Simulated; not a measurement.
# Atoms in NaScSe₂

NaScSe₂, tetragonal, space group P4̄m2 (No. 115), with a = 4.143 Å and c = 6.673 Å. Cell and atoms were relaxed with LDA.

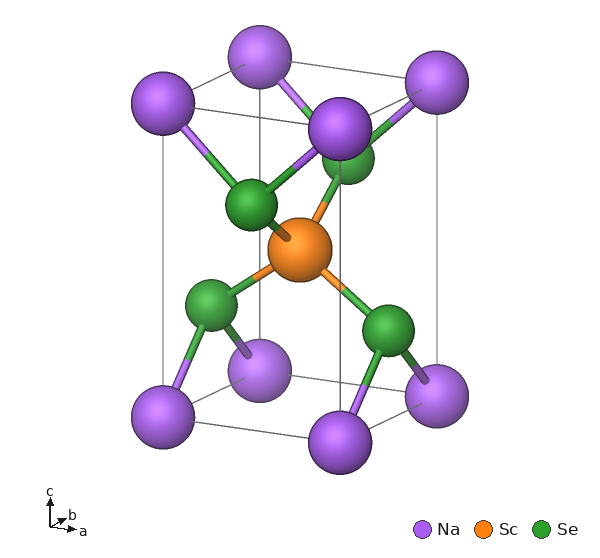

An atom on a face belongs half to this cell, one on an edge a quarter and one at a corner an eighth, since the neighbouring cells share it. That gives:

| element | place | drawn | share of each | atoms |
| --- | --- | --- | --- | --- |
| Na | at a corner | 8 | 1/8 | 1 |
| Sc | inside | 1 | 1 | 1 |
| Se | on a face | 4 | 1/2 | 2 |

So the cell holds 1 Na, 1 Sc and 2 Se, which is one formula unit of NaScSe₂.

Its volume is 114.54 Å³ and the atoms in it weigh 225.89 u, so the density is 225.89 × 1.6605 / 114.54 = 3.27 g/cm³.

The structure was constructed for the calculation and doesn't come from an experiment.

Cost of the run (cell relaxation, LDA, NaScSe2, 4 atoms, k-mesh 8×8×4, cutoff 420 eV): 29 s of wall time on 2 threads of Intel Xeon Platinum 8488C (Sapphire Rapids), shared host.
